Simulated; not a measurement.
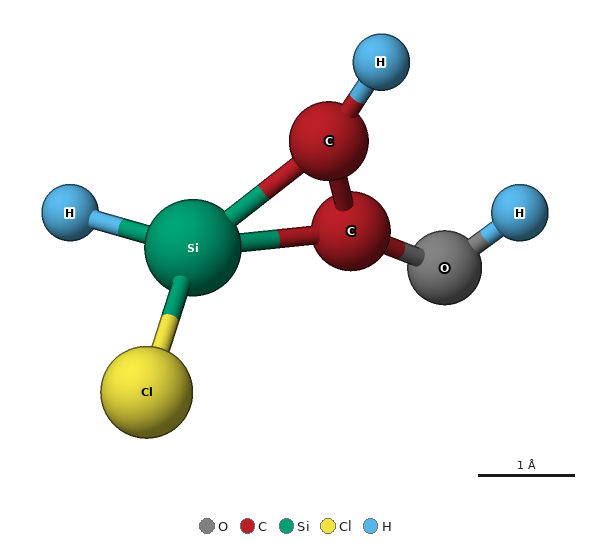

Fig. 1: The starting structure (ball-and-stick view, seen at a tilt). Bond lengths as drawn: Cl–Si 2.09 Å, C–C 1.36 Å, C–H 1.09 Å, C–O 1.34 Å, C–Si 1.81 Å, H–O 0.99 Å and H–Si 1.49 Å.

Nudged elastic band, with input and output: C₂H₃ClOSi

The run: nudged elastic band of C₂H₃ClOSi. Method and program: RKS PBE/6-31G*.

It belongs to a series of runs on one base structure; here: band between the two ends.

The input
```yaml
crystal:
  periodic: [false, false, false]
  atoms:
    - { symbol: O, position_ang: [1.706483, 0.711214, 0.836085] }
    - { symbol: C, position_ang: [0.553899, 0.293558, 0.284371] }
    - { symbol: C, position_ang: [-0.739626, 0.059908, 0.646388] }
    - { symbol: Si, position_ang: [-0.439292, -0.329233, -1.100309] }
    - { symbol: Cl, position_ang: [-0.287302, -2.281436, -1.818883] }
    - { symbol: H, position_ang: [1.54928, 0.872273, 1.795457] }
    - { symbol: H, position_ang: [-1.345924, 0.124176, 1.555907] }
    - { symbol: H, position_ang: [-0.905317, 0.49254, -2.254815] }
basis:
  gaussian: { orbitals: "6-31G*" }
hamiltonian:
  xc: pbe
neb:
  order_check: false
  images: 9
  f_tol: 0.03
  max_iterations: 46
  final_atoms:
    - { symbol: O, position_ang: [1.36469085, 0.71300012, 1.35014836] }
    - { symbol: C, position_ang: [0.38349393, 0.29653201, 0.52435554] }
    - { symbol: C, position_ang: [-0.94111434, 0.03509711, 0.69270248] }
    - { symbol: Si, position_ang: [-0.40811727, -0.29535867, -1.00553348] }
    - { symbol: Cl, position_ang: [-0.11192141, -2.21936326, -1.76230957] }
    - { symbol: H, position_ang: [2.18600419, 0.79354522, 0.82281266] }
    - { symbol: H, position_ang: [-1.66259915, 0.06322231, 1.51341664] }
    - { symbol: H, position_ang: [-0.7182358, 0.55632514, -2.19139164] }
  initial_path:
    images:
      - { positions_ang: [[1.706483, 0.711214, 0.836085], [0.553899, 0.293558, 0.284371], [-0.739626, 0.059908, 0.646388], [-0.439292, -0.329233, -1.100309], [-0.287302, -2.281436, -1.818883], [1.54928, 0.872273, 1.795457], [-1.345924, 0.124176, 1.555907], [-0.905317, 0.49254, -2.254815]] }
      - { positions_ang: [[1.66897804, 0.72148468, 0.87221091], [0.52200217, 0.39879562, 0.26184228], [-0.76110716, 0.12344351, 0.59937986], [-0.3720744, -0.27178192, -1.12646417], [-0.22186886, -2.24051254, -1.65111591], [1.53682768, 0.6646065, 1.70810053], [-1.30554801, 0.08367332, 1.51151962], [-0.97500847, 0.46329083, -2.23127213]] }
      - { positions_ang: [[1.63147307, 0.73175535, 0.90833682], [0.49010535, 0.50403325, 0.23931357], [-0.78258833, 0.18697903, 0.55237173], [-0.30485679, -0.21433083, -1.15261934], [-0.15643571, -2.19958909, -1.48334883], [1.52437536, 0.45693999, 1.62074406], [-1.26517202, 0.04317065, 1.46713225], [-1.04469993, 0.43404166, -2.20772926]] }
      - { positions_ang: [[1.59396811, 0.74202603, 0.94446274], [0.45820852, 0.60927087, 0.21678485], [-0.80406949, 0.25051454, 0.50536359], [-0.23763919, -0.15687975, -1.17877451], [-0.09100257, -2.15866563, -1.31558174], [1.51192304, 0.24927349, 1.5333876], [-1.22479602, 0.00266797, 1.42274487], [-1.1143914, 0.40479249, -2.18418639]] }
      - { positions_ang: [[1.55646314, 0.7522967, 0.98058865], [0.4263117, 0.71450849, 0.19425613], [-0.82555066, 0.31405005, 0.45835545], [-0.17042159, -0.09942867, -1.20492968], [-0.02556942, -2.11774217, -1.14781465], [1.49947072, 0.04160698, 1.44603113], [-1.18442003, -0.0378347, 1.37835749], [-1.18408286, 0.37554331, -2.16064352]] }
      - { positions_ang: [[1.51895818, 0.76256738, 1.01671456], [0.39441487, 0.81974612, 0.17172741], [-0.84703182, 0.37758557, 0.41134731], [-0.10320399, -0.04197758, -1.23108485], [0.03986372, -2.07681872, -0.98004757], [1.4870184, -0.16605952, 1.35867466], [-1.14404404, -0.07833738, 1.33397012], [-1.25377433, 0.34629414, -2.13710065]] }
      - { positions_ang: [[1.48810471, 0.75265393, 1.08340132], [0.39223068, 0.7151033, 0.24225304], [-0.86584832, 0.30908788, 0.46761835], [-0.16418664, -0.0926538, -1.18597457], [0.00950669, -2.10532763, -1.13649997], [1.62681556, 0.02586143, 1.25150226], [-1.24775506, -0.05002544, 1.36985942], [-1.14666662, 0.38830034, -2.14795885]] }
      - { positions_ang: [[1.45725125, 0.74274048, 1.15008808], [0.3900465, 0.61046047, 0.31277866], [-0.88466483, 0.24059019, 0.52388938], [-0.2251693, -0.14333002, -1.1408643], [-0.02085033, -2.13383653, -1.29295237], [1.76661272, 0.21778238, 1.14432986], [-1.35146608, -0.0217135, 1.40574873], [-1.03955892, 0.43030654, -2.15881704]] }
      - { positions_ang: [[1.42639778, 0.73282703, 1.21677484], [0.38786231, 0.50581765, 0.38330429], [-0.90348133, 0.17209249, 0.58016041], [-0.28615195, -0.19400623, -1.09575403], [-0.05120736, -2.16234544, -1.44940477], [1.90640987, 0.40970333, 1.03715746], [-1.45517711, 0.00659844, 1.44163803], [-0.93245121, 0.47231274, -2.16967524]] }
      - { positions_ang: [[1.39554432, 0.72291357, 1.2834616], [0.38567812, 0.40117483, 0.45382992], [-0.92229784, 0.1035948, 0.63643145], [-0.34713461, -0.24468245, -1.05064375], [-0.08156439, -2.19085435, -1.60585717], [2.04620703, 0.60162427, 0.92998506], [-1.55888813, 0.03491038, 1.47752734], [-0.82534351, 0.51431894, -2.18053344]] }
      - { positions_ang: [[1.36469085, 0.71300012, 1.35014836], [0.38349393, 0.29653201, 0.52435554], [-0.94111434, 0.03509711, 0.69270248], [-0.40811727, -0.29535867, -1.00553348], [-0.11192141, -2.21936326, -1.76230957], [2.18600419, 0.79354522, 0.82281266], [-1.66259915, 0.06322231, 1.51341664], [-0.7182358, 0.55632514, -2.19139164]] }
```

Run on 1 thread of Arm Neoverse V1, 24 GiB of memory available, shared host.

Run as:
```bash
dft run input.yaml --threads 1 --pin off --max-ram 2048MiB --backend cpu --events-out ev --progress --plain --runs-dir out
```

Output
```
Engine: dft, aarch64-unknown-linux-gnu
Functional definition: PBE
  parameter kappa = 0.804
  parameter beta = 0.06672455060314922
  exchange = pbe_x(kappa = kappa, mu = beta*pi^2/3)
  correlation = pbe_c(beta = beta)
1022 factors; their error is unknown
mean field evaluation 1: about -24547.1641 eV, gradient 5.6e1 eV
mean field evaluation 2: about -24526.6631 eV, gradient 9.9e1 eV
mean field evaluation 4: about -24554.3755 eV, gradient 7.1e0 eV
mean field evaluation 8: about -24554.4955 eV, gradient 7.6e-2 eV
mean field evaluation 16: about -24554.4182 eV, gradient 8.3e-5 eV
mean field -24554.41819866 eV, -902.3582252182 hartree, gradient 2.0e-5 eV, S^2 0.000000; 0 other end points of the search recorded, 0 dependent functions left out
the calculation of the forces begins
reference -24554.41822954 eV, -902.3582263533 hartree; 27, 27 occupied and 62, 62 virtual orbitals, 1022 factors
1022 factors; their error is unknown
mean field evaluation 32: about -24554.4596 eV, gradient 1.9e-3 eV
mean field -24554.45959963 eV, -902.3597466760 hartree, gradient 2.1e-5 eV, S^2 0.000000; 0 other end points of the search recorded, 0 dependent functions left out
[... from here on the field's lines of each further geometry are left out, up to the last ...]
NEB iter   1: max|band force component| = 6.647e1 eV/Å  barrier→ = 10.0300 eV  barrier← = 10.0714 eV  Δτ_max = 0.2000 Å  (315 SCF iters)
NEB iter   2: max|band force component| = 3.334e1 eV/Å  barrier→ = 5.1969 eV  barrier← = 5.2383 eV  Δτ_max = 0.1897 Å  (322 SCF iters)
NEB iter   3: max|band force component| = 1.736e1 eV/Å  barrier→ = 1.9485 eV  barrier← = 1.9899 eV  Δτ_max = 0.1954 Å  (302 SCF iters)
NEB iter   4: max|band force component| = 8.732e0 eV/Å  barrier→ = 0.6747 eV  barrier← = 0.7161 eV  Δτ_max = 0.1959 Å  (308 SCF iters)
NEB iter   5: max|band force component| = 3.309e0 eV/Å  barrier→ = 0.3412 eV  barrier← = 0.3826 eV  Δτ_max = 0.1388 Å  (268 SCF iters)
NEB iter   6: max|band force component| = 1.050e0 eV/Å  barrier→ = 0.3209 eV  barrier← = 0.3623 eV  Δτ_max = 0.0221 Å  (270 SCF iters)
NEB iter   7: max|band force component| = 1.559e-1 eV/Å  barrier→ = 0.3197 eV  barrier← = 0.3611 eV  CI = image 5  Δτ_max = 0.0301 Å  (288 SCF iters)
NEB iter   8: max|band force component| = 8.640e-2 eV/Å  barrier→ = 0.3208 eV  barrier← = 0.3622 eV  CI = image 5  Δτ_max = 0.0058 Å  (282 SCF iters)
NEB iter   9: max|band force component| = 3.534e-2 eV/Å  barrier→ = 0.3208 eV  barrier← = 0.3622 eV  CI = image 5  Δτ_max = 0.0028 Å  (253 SCF iters)
the calculation of the forces begins
reference -24554.43506657 eV, -902.3588451026 hartree; 27, 27 occupied and 62, 62 virtual orbitals, 1022 factors
1022 factors; their error is unknown
mean field evaluation 928: about -24554.1742 eV, gradient 2.3e-1 eV
mean field -24554.09742659 eV, -902.3464370623 hartree, gradient 7.3e-5 eV, S^2 0.000000; 1 other end points of the search recorded, 0 dependent functions left out
the calculation of the forces begins
reference -24554.09745760 eV, -902.3464382018 hartree; 27, 27 occupied and 62, 62 virtual orbitals, 1022 factors
NEB iter  10: max|band force component| = 7.162e-3 eV/Å  barrier→ = 0.3208 eV  barrier← = 0.3622 eV  CI = image 5  Δτ_max = 0.0000 Å  (470 SCF iters)
```

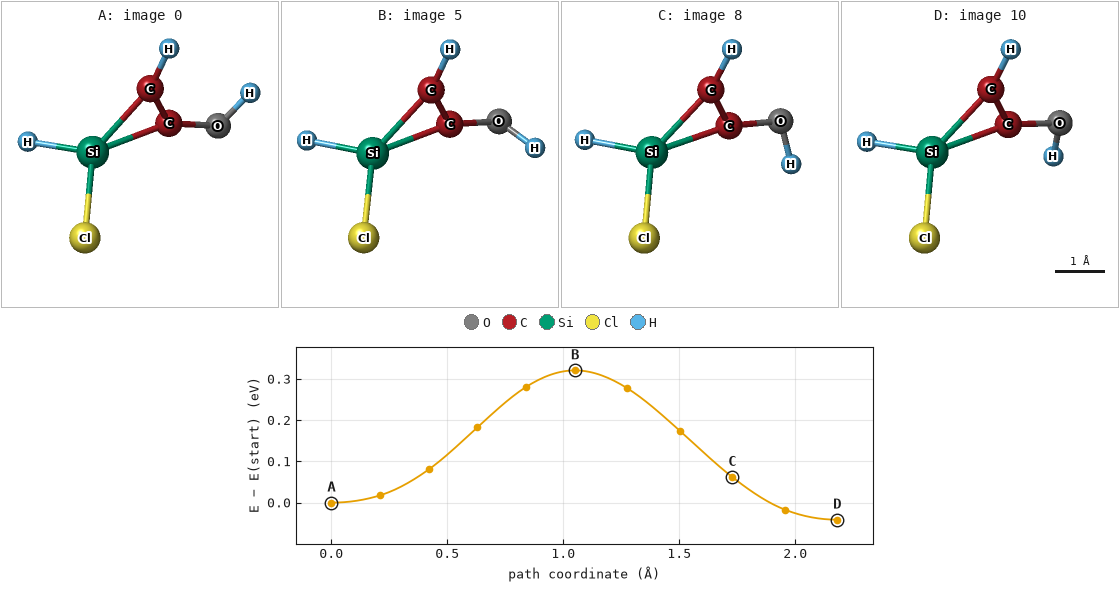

Fig. 2: Images of the last band (counted from 0; ball-and-stick, seen at a tilt) above the energy along the path; the line is a cubic interpolation that uses the forces. The highest image is number 5, 0.321 eV above the start and 0.362 eV above the end (the climbing image); the end lies 0.041 eV below the start. The path is 2.18 Å long. The band converged in 10 iterations.

```
Total energy: -24554.09745760 eV, -902.3464382018 hartree
Atom 0 at     1.519197     0.987063     0.993486 Å, force    -0.001954    -0.003620    -0.001780 eV/Å
Atom 1 at     0.459867     0.411831     0.352170 Å, force     0.000732     0.003110     0.002780 eV/Å
Atom 2 at    -0.843935     0.169592     0.631304 Å, force     0.000168    -0.000673    -0.000803 eV/Å
Atom 3 at    -0.411659    -0.313348    -1.079279 Å, force     0.000531     0.000135    -0.000955 eV/Å
Atom 4 at    -0.232721    -2.316658    -1.646132 Å, force     0.000021     0.000017     0.000264 eV/Å
Atom 5 at     1.993295     0.293533     1.497313 Å, force     0.000704     0.001008     0.000177 eV/Å
Atom 6 at    -1.512115     0.294878     1.490804 Å, force    -0.000008     0.000187     0.000553 eV/Å
Atom 7 at    -0.879729     0.416109    -2.295465 Å, force    -0.000195    -0.000163    -0.000236 eV/Å
Dipole moment:     0.071207     0.096944     0.361451 e Å
this run last wrote the band of iteration 10 to [file]
```

The last band as extended XYZ (Å, eV, eV/Å)
```
8
Properties=species:S:1:pos:R:3:forces:R:3 image=0 energy=-24554.41820
O     1.7065    0.7112    0.8361    0.0006   0.0011  -0.0030
C     0.5539    0.2936    0.2844   -0.0035  -0.0003   0.0070
C    -0.7396    0.0599    0.6464    0.0022   0.0006   0.0019
Si   -0.4393   -0.3292   -1.1003   -0.0042   0.0003   0.0041
Cl   -0.2873   -2.2814   -1.8189    0.0003   0.0008   0.0004
H     1.5493    0.8723    1.7955    0.0003  -0.0009  -0.0007
H    -1.3459    0.1242    1.5559    0.0026  -0.0017  -0.0060
H    -0.9053    0.4925   -2.2548    0.0016   0.0002  -0.0037
8
Properties=species:S:1:pos:R:3:forces:R:3 image=1 energy=-24554.40057
O     1.6949    0.7404    0.8187    0.0273  -0.0705   0.0024
C     0.5266    0.3538    0.2766    0.0252  -0.0437  -0.0066
C    -0.7633    0.1011    0.6399    0.0199  -0.0141  -0.0011
Si   -0.4484   -0.3041   -1.1025   -0.0044  -0.0064  -0.0035
Cl   -0.2174   -2.2728   -1.7574   -0.0344   0.0013  -0.0338
H     1.6078    0.7295    1.7993   -0.0716   0.1237   0.0257
H    -1.3723    0.1256    1.5498    0.0365  -0.0068   0.0096
H    -0.9357    0.4695   -2.2803    0.0015   0.0165   0.0072
8
Properties=species:S:1:pos:R:3:forces:R:3 image=2 energy=-24554.33769
O     1.6672    0.8118    0.8181    0.0972  -0.1887  -0.0662
C     0.4995    0.4007    0.2852    0.0468  -0.0482  -0.0366
C    -0.7870    0.1212    0.6395    0.0403  -0.0058  -0.0031
Si   -0.4432   -0.2945   -1.0990   -0.0271   0.0069  -0.0096
Cl   -0.1876   -2.2738   -1.7193   -0.0356   0.0153  -0.0342
H     1.6897    0.5805    1.7730   -0.1844   0.2339   0.1227
H    -1.4158    0.1411    1.5366    0.0823  -0.0400   0.0271
H    -0.9307    0.4560   -2.2900   -0.0195   0.0266  -0.0002
8
Properties=species:S:1:pos:R:3:forces:R:3 image=3 energy=-24554.23540
O     1.6251    0.8923    0.8518    0.1582  -0.1979  -0.1714
C     0.4796    0.4216    0.3048    0.0399  -0.0094  -0.0574
C    -0.8080    0.1324    0.6391    0.0524  -0.0018   0.0045
Si   -0.4303   -0.2955   -1.0942   -0.0369   0.0157  -0.0138
Cl   -0.1882   -2.2826   -1.6987   -0.0249   0.0195  -0.0227
H     1.7848    0.4497    1.7124   -0.2444   0.2154   0.2267
H    -1.4577    0.1774    1.5208    0.0884  -0.0668   0.0370
H    -0.9131    0.4477   -2.2917   -0.0327   0.0252  -0.0028
8
Properties=species:S:1:pos:R:3:forces:R:3 image=4 energy=-24554.13733
O     1.5736    0.9547    0.9147    0.1177  -0.0763  -0.1635
C     0.4671    0.4219    0.3282    0.0194   0.0164  -0.0454
C    -0.8269    0.1473    0.6362    0.0430  -0.0048   0.0106
Si   -0.4181   -0.3020   -1.0886   -0.0211   0.0084  -0.0144
Cl   -0.2066   -2.2968   -1.6778   -0.0138   0.0081  -0.0131
H     1.8876    0.3504    1.6188   -0.1686   0.0836   0.1992
H    -1.4896    0.2305    1.5055    0.0516  -0.0499   0.0279
H    -0.8950    0.4370   -2.2928   -0.0282   0.0146  -0.0013
8
Properties=species:S:1:pos:R:3:forces:R:3 image=5 energy=-24554.09743
O     1.5192    0.9871    0.9935   -0.0020  -0.0036  -0.0018
C     0.4599    0.4118    0.3522    0.0007   0.0031   0.0028
C    -0.8439    0.1696    0.6313    0.0002  -0.0007  -0.0008
Si   -0.4117   -0.3133   -1.0793    0.0005   0.0001  -0.0010
Cl   -0.2327   -2.3167   -1.6461    0.0000   0.0000   0.0003
H     1.9933    0.2935    1.4973    0.0007   0.0010   0.0002
H    -1.5121    0.2949    1.4908    0.0000   0.0002   0.0006
H    -0.8797    0.4161   -2.2955   -0.0002  -0.0002  -0.0002
8
Properties=species:S:1:pos:R:3:forces:R:3 image=6 energy=-24554.14093
O     1.4357    0.9947    1.1056   -0.1098  -0.0204   0.1706
C     0.4400    0.3959    0.3910   -0.0227  -0.0305   0.0606
C    -0.8685    0.1465    0.6349   -0.0398   0.0139  -0.0101
Si   -0.4076   -0.3074   -1.0708    0.0100  -0.0054   0.0138
Cl   -0.1835   -2.2943   -1.6745    0.0136  -0.0006   0.0149
H     2.0983    0.3171    1.3486    0.1601   0.0057  -0.2213
H    -1.5399    0.2614    1.4920   -0.0538   0.0456  -0.0259
H    -0.8824    0.4291   -2.2825    0.0424  -0.0082  -0.0027
8
Properties=species:S:1:pos:R:3:forces:R:3 image=7 energy=-24554.24390
O     1.3746    0.9563    1.2053   -0.1067  -0.1379   0.2224
C     0.4213    0.3781    0.4282   -0.0283  -0.0540   0.0881
C    -0.8922    0.1215    0.6440   -0.0624   0.0256  -0.0081
Si   -0.4112   -0.3018   -1.0559    0.0027  -0.0012   0.0339
Cl   -0.1286   -2.2691   -1.6980    0.0202   0.0069   0.0279
H     2.1804    0.4031    1.1864    0.1762   0.1097  -0.3281
H    -1.5666    0.2144    1.4997   -0.0856   0.0530  -0.0342
H    -0.8856    0.4404   -2.2654    0.0839  -0.0021  -0.0019
8
Properties=species:S:1:pos:R:3:forces:R:3 image=8 energy=-24554.35611
O     1.3454    0.8742    1.2874   -0.0304  -0.1887   0.1494
C     0.4038    0.3557    0.4651   -0.0236  -0.0508   0.0731
C    -0.9166    0.1016    0.6547   -0.0536   0.0207   0.0020
Si   -0.4138   -0.2953   -1.0385   -0.0028  -0.0010   0.0389
Cl   -0.0835   -2.2433   -1.7174    0.0104   0.0044   0.0296
H     2.2213    0.5177    1.0391    0.0824   0.1676  -0.2762
H    -1.6028    0.1706    1.5021   -0.0845   0.0341  -0.0238
H    -0.8616    0.4619   -2.2484    0.1022   0.0138   0.0069
8
Properties=species:S:1:pos:R:3:forces:R:3 image=9 energy=-24554.43503
O     1.3499    0.7726    1.3361    0.0105  -0.1075   0.0445
C     0.3896    0.3277    0.4989   -0.0109  -0.0272   0.0341
C    -0.9362    0.0795    0.6724   -0.0236   0.0037   0.0091
Si   -0.4151   -0.2899   -1.0198   -0.0002  -0.0056   0.0218
Cl   -0.0675   -2.2219   -1.7360   -0.0112  -0.0042   0.0164
H     2.2215    0.6467    0.9099    0.0039   0.1122  -0.1287
H    -1.6402    0.1260    1.5065   -0.0461   0.0075  -0.0085
H    -0.8097    0.5024   -2.2239    0.0776   0.0210   0.0113
8
Properties=species:S:1:pos:R:3:forces:R:3 image=10 energy=-24554.45960
O     1.3647    0.7130    1.3501   -0.0033  -0.0042  -0.0039
C     0.3835    0.2965    0.5244    0.0015   0.0039   0.0054
C    -0.9411    0.0351    0.6927    0.0079   0.0077   0.0080
Si   -0.4081   -0.2954   -1.0055   -0.0023  -0.0050   0.0005
Cl   -0.1119   -2.2194   -1.7623   -0.0003  -0.0021  -0.0040
H     2.1860    0.7935    0.8228   -0.0017   0.0015   0.0022
H    -1.6626    0.0632    1.5134   -0.0011  -0.0025  -0.0029
H    -0.7182    0.5563   -2.1914   -0.0006   0.0008  -0.0053
```

Summary

```csv
quantity,value
outcome,converged
"highest image above the start",0.321 eV
"highest image above the end",0.362 eV
wall time,5 min
peak memory,0.13 GiB
```

Whether the highest image is a saddle point, and of what order, was not checked.
